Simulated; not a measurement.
# Stretching the linear Cr chain, part 3 of 3

Wanted: energy, moment and open channels of the linear Cr chain from 12 % compression to 30 % stretch.

DFT LDA, plane waves, PAW; relaxation of a chain's period (the session's first sound run).

So far, conductance of the lead as this run defines it (G₀): step 3 (At a set period, period over the relaxed period 0.88 …) 2.01; step 7 (period over the relaxed period 1.04, k-mesh 1×1×29) 1.94; step 8 (period over the relaxed period 1.08, k-mesh 1×1×28) 1.91; step 9 (period over the relaxed period 1.13, k-mesh 1×1×27) 1.71; step 10 (period over the relaxed period 1.2, k-mesh 1×1×25) 1.45. Also absolute moment (μB): step 2 (the relaxed wire) 5.05; step 7 5.09; step 8 5.10; step 9 5.14; step 10 5.22.

### Step 11. At a set period, period over the relaxed period 1.3, k-mesh 1×1×23

Level of this step: DFT LDA, plane waves, PAW; channels and complex bands of a perfect chain.

The period is set to 1.3 times the relaxed one: longer bonds narrow the bands.

The cell differs from the one that the last finished run ended in (c 3.218 → 3.486 Å).

Contents of input.yaml:

```yaml
crystal:
  lattice:
    - [7.5, 0.0, 0.0]
    - [0.0, 7.5, 0.0]
    - [0.0, 0.0, 3.4860564314]
  atoms:
    - { symbol: Cr, position: [0.5, 0.5, 0.0], spin: 4.09 }
magnetization:
  spin_polarized: true
kpoints:
  mp_grid: { grid: [1, 1, 23] }
scf:
  occupations: { method: fermi_dirac, width: 0.05 }
hamiltonian:
  xc: lda
output:
  transmission:
    e_range: [-2, 2]
    de: 0.035
    kmesh: [1, 1]
    reduced_basis: true
    leads: [[0, 0]]
  stress: true
```

Run with:

```bash
$ dft run input.yaml --threads 4 --pin off --max-ram 8192MiB --backend cpu --events-out ev --progress --plain --runs-dir out
```

Numbers of over 12 decimals in the logs are rounded to 6 here.

Output:

```text
[...]
Crystal: 1 atoms, lattice volume = 196.091 Å³
Basis set: ecut = 420 eV, 3843 PW (Γ)
Bands: 14, of which v1, the nominal top of the filled ones, is band 7 counted from 1 (6 counted from 0)
Symmetry: 16 space group operations
[...]
k-points: 12 of 23
[...]
Starting moments: Σ|m| = 4.09 μB on 1 of 1 site
[...]
--- Transmission ---
  basis      : 497 plane waves across, 5 finite elements along
  points     : 1, standing for a mesh of 1 x 1
[...]
crystal 0  : Cr1, at the sites [0, 0], period 3.4861 Å: whole cells are its period
[...]
filled         : 37.9 meV over the level at which it is neutral
    channels       : 1.000000e0 up, 1.000000e0 down
[...]
[key lines of the parts left out:]
SCF converged after 9 iterations
Magnetization: 5.3126 μB (9.6563 up, 4.3437 down)
Free energy (F): -3318.070186 eV
Fermi energy:    -2.736169 eV
P = ⅓ Tr σ = -0.7940 GPa (-7.940 kbar)
```

The job ended after 17 s (4 threads of Arm Neoverse V1, shared host; peak memory 0.42 GiB).

The open channels of the lead by energy, zero at the Fermi level:

| energy (eV) | spin up | spin down |
| --- | --- | --- |
| -2.0000 | 1 | 0 |
| -1.7550 | 1 | 0 |
| -1.5100 | 1 | 0 |
| -1.2650 | 1 | 0 |
| -0.9850 | 1 | 0 |
| -0.7400 | 1 | 0 |
| -0.4950 | 4 | 0 |
| -0.2500 | 6 | 1 |
| -0.0050 | 1 | 1 |
| 0.2400 | 1 | 1 |
| 0.4850 | 1 | 1 |
| 0.7650 | 1 | 1 |
| 1.0100 | 1 | 1 |
| 1.2550 | 1 | 1 |
| 1.5000 | 0 | 1 |
| 1.7450 | 1 | 1 |

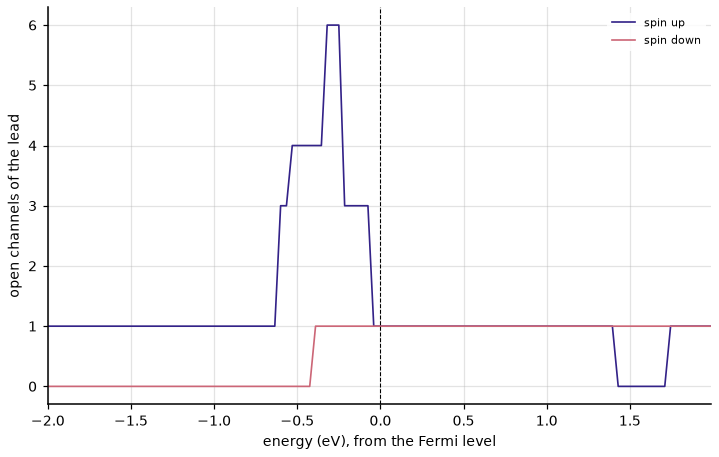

Open channels of the lead against energy.

At the computed energy nearest the Fermi level there are 1 spin-up and 1 spin-down channels, and the thermal average gives 1.09 G₀. The change of length costs 0.467 eV a cell and leaves an absolute moment of 5.31 μB a cell.

### Step 12. Comparing the runs

Times are for 4 threads of Arm Neoverse V1, shared host. Results by setting:

| no. | period over the relaxed period | conductance of the lead as this run defines it (G₀) | absolute moment (μB) | energy at zero smearing less the lowest (eV) | time | memory (GiB) |
| --- | --- | --- | --- | --- | --- | --- |
| 1 | 0.88 | 2.007 | 4.979 | 0.2783 | 21 s | 0.45 |
| 2 | 0.92 | 2.000 | 5.014 | 0.1068 | 28 s | 0.53 |
| 3 | 0.96 | 1.995 | 5.054 | 0.02113 | 27 s | 0.52 |
| 4 | 1 | 1.983 | 5.028 | 0 | 21 s | 0.47 |
| 5 | 1.04 | 1.945 | 5.088 | 0.01568 | 19 s | 0.46 |
| 6 | 1.08 | 1.910 | 5.097 | 0.06370 | 15 s | 0.41 |
| 7 | 1.13 | 1.708 | 5.137 | 0.1443 | 15 s | 0.42 |
| 8 | 1.2 | 1.453 | 5.224 | 0.2766 | 14 s | 0.42 |
| 9 | 1.3 | 1.088 | 5.313 | 0.4673 | 17 s | 0.42 |

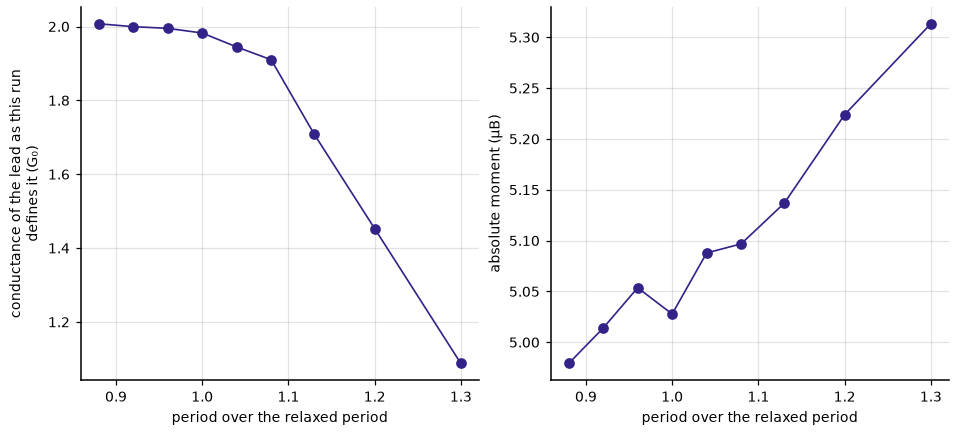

The series as plots.

### Step 13. The same system on other settings

This step: DFT LDA, plane waves, PAW; channels and complex bands of a perfect chain; changed: hamiltonian.hubbard = {"sites": [{"species": "Cr", "l": "d", "u_eff": 40.0}]}, scf.max_iter = 50.

The input of the run at the relaxed period is made doubtful on purpose.

input.yaml, the sections that differ from step 11:

```yaml
crystal:
  lattice:
    - [7.5, 0.0, 0.0]
    - [0.0, 7.5, 0.0]
    - [0.0, 0.0, 2.6815818703]
  atoms:
    - { symbol: Cr, position: [0.5, 0.5, 0.0], spin: 4.09 }
kpoints:
  mp_grid: { grid: [1, 1, 30] }
scf:
  occupations: { method: fermi_dirac, width: 0.05 }
  max_iter: 50
hamiltonian:
  xc: lda
  hubbard: { sites: [{ species: Cr, l: d, u_eff: 40.0 }] }
# magnetization, output: as in step 11
```

Output:

```text
Error: inconsistent input (output.transmission.reduced_basis, hamiltonian.hubbard): a run with a Hubbard term is solved on all plane waves alone: leave reduced_basis out
```

Elapsed: 0.12 s, on 4 threads; peak memory 0.08 GiB.

The program refused the input before any cycle.

The program's message: “Error: inconsistent input (output.transmission.reduced_basis, hamiltonian.hubbard): a run with a Hubbard term is solved on all plane waves alone: leave reduced_basis out”

The change that led to it: hamiltonian.hubbard.

### Step 14. Outcome

* relaxed cell length: 2.682 Å
* conductance at period × 0.88: 2.01 G₀
* conductance at period × 1.0: 1.98 G₀
* conductance at period × 1.13: 1.71 G₀
* conductance at period × 1.3: 1.09 G₀
* absolute moment at period × 0.88: 4.98 μB
* absolute moment at period × 1.0: 5.03 μB
* absolute moment at period × 1.3: 5.31 μB

In words: The moment is 4.98 μB at the shortest period and 5.31 μB at the longest, as longer bonds narrow the bands. The conductance goes from 2.01 G₀ at the shortest period to 1.09 G₀ at the longest, while the magnetic state changes too. Transport is coherent and elastic here: the atoms are frozen, so scattering by vibrations plays no part. No search over magnetic orders was made; another may lie lower. One term of the program's error estimate for a conductance, of a junction or of the perfect wire, reaches 19 % in this session. For the perfect chain only parallel moments were started; its antiparallel and spiral orders were not tested. Conductances of a perfect chain off the multiples of half a G0 come from band edges within the thermal window; the square box also splits pairs of bands that an isolated chain keeps degenerate, which moves such edges. The lead's cell of one atom keeps the chain straight and evenly spaced; a zigzag or dimerised form may lie lower.

[Logs are printed without paths, hosts, clocks, repeated set-up lines and the standing remarks that a program may print on its own settings, such as how far it seeks lower states.]

[Hosts, paths, dates, database ids (printed as entryN), source tags and the programs' standing remarks are cut or masked in the printed files.]
